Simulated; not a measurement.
```sh
dft run in.yaml --threads 2 --pin off --events-out ev --progress --plain --max-ram 5222MiB
```

```yaml
crystal:
  periodic: [false, false, false]
  atoms:
    - {symbol: K, position_ang: [0.001467, -0.010960, -2.710980]}
    - {symbol: Se, position_ang: [-0.068241, -0.610957, 4.058998]}
    - {symbol: H, position_ang: [-1.016611, 0.441909, 4.444717]}
    - {symbol: H, position_ang: [1.077845, 0.221402, 4.446784]}
basis:
  gaussian: {orbitals: "def2-TZVPPD.json"}
total_charge: 1
hamiltonian: {xc: {name: B3LYP}, dispersion: d4}
```

Geometry: a pair of rigid molecules at a changed separation.

Describe the molecule in this file.

The species is H2KSe(+). Its SMILES string is `[K+].[SeH2]`. Judged by distances it falls into 2 fragments: K, H2Se. Coordination: 1 Se bent.

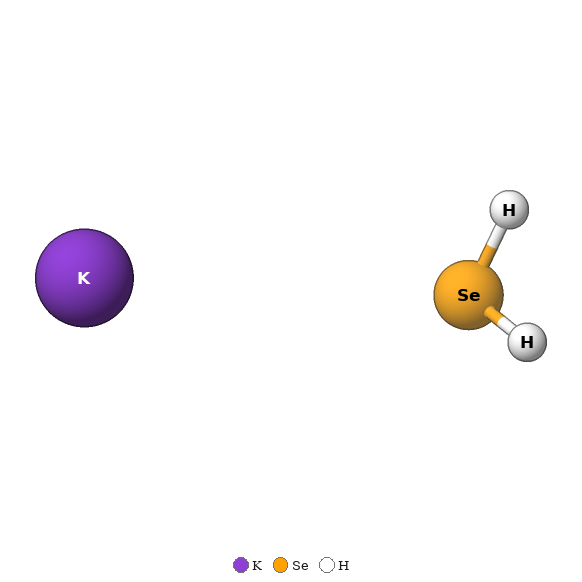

Run time: the B3LYP-D4/def2-TZVPPD run behind this (4 atoms in its input) took 1.9 s (wall time) on 2 threads of Arm Neoverse V1. The host was shared, and the program was a development build.
